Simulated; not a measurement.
The system is 1 ML Cr on Rh(111), fcc site, 1 substrate layers.

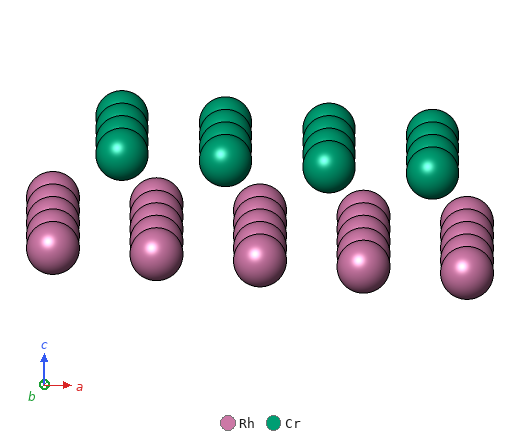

The structure (rhodium pink, chromium teal). 4×2×1 cells are drawn. Some periodic images of atoms are drawn too.

The cell holds 4 atoms: 2 Rh and 2 Cr. Cell: a = 2.684 Å, b = 5.368 Å, c = 16.115 Å, α = 90.0°, β = 90.0°, γ = 120.0°. pseudomorphic film on a typed substrate lattice, hard-sphere layer spacings, unrelaxed, 14 A of vacuum. Vacuum lies along c.

```
Rh Cr
1.0
     2.68397    0.00000    0.00000
    -2.68397    4.64876    0.00000
     0.00000    0.00000   16.11508
Rh Cr
2 2
Direct
  0.00000 0.00000 0.43438
  0.00000 0.50000 0.43438
  0.66667 0.16667 0.56562
  0.66667 0.66667 0.56562
```

Computed with an electronic-structure code: PBE; plane-wave spin-polarised DFT, collinear, PAW, self-consistent single point; PAW set soft_1. Settings: cutoff 420 eV, 14×7×1 k-mesh, Fermi-Dirac occupations, smearing width 0.15 eV, search for lower states off, initial order antiferro q=(0,1/2,0) +-, supercell matrix ([1, 0, 0], [0, 2, 0], [0, 0, 1]), start orbitals atoms, PAW set soft 1, starting moments 0 0 2.5 -2.5 μB. Functional: PBE. The program's own search for lower states was off in the run that this rests on.

What does the calculation give for the site moment?

Opposed moments of equal size cancel, so the cell has no net moment. Symmetry leaves 2 kinds of site among the 4 atoms, and equivalent atoms carry values of equal size. Of the site moment by atom, the largest in size is 2.61 μB, on Cr3.

Site moment by atom:

| atom | site moment (μB) |
| --- | --- |
| Rh1 | 0.01 |
| Rh2 | -0.01 |
| Cr3 | 2.61 |
| Cr4 | -2.61 |

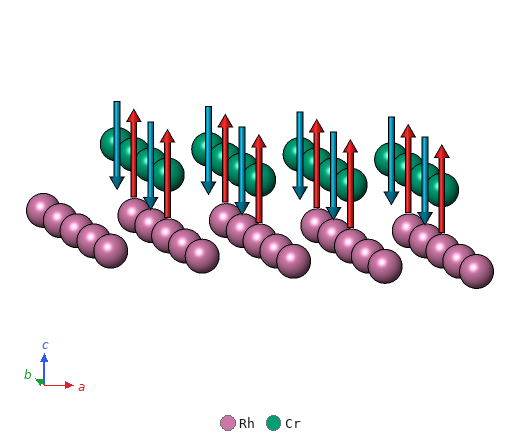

Site moment as arrows, the longest 2.61 μB. Up and down stand for the sign. Arrows give size and sign along the axis of quantisation, drawn up and down the page. The two directions have two colours. 4×2×1 cells are drawn.

[Logs and program files are shortened in this print: banners, set-up blocks, solver, clock and traceback lines can be left out without a mark of their own.]

Measured cost: 7.3 s on 4 threads of Arm Neoverse V2, shared host (SCF, PBE, spin-polarised, CrRh, 4 atoms, k-mesh 14×7×1, cutoff 420 eV).

[Logs are printed without paths, hosts, clocks, repeated set-up lines and the standing remarks that a program may print on its own settings, such as how far it seeks lower states.]

[Hosts, paths, dates, database ids (printed as entryN), source tags and the programs' standing remarks are cut or masked in the printed files.]

[Where a cell is said to come from a database of computed structures, the database is the Materials Project.]
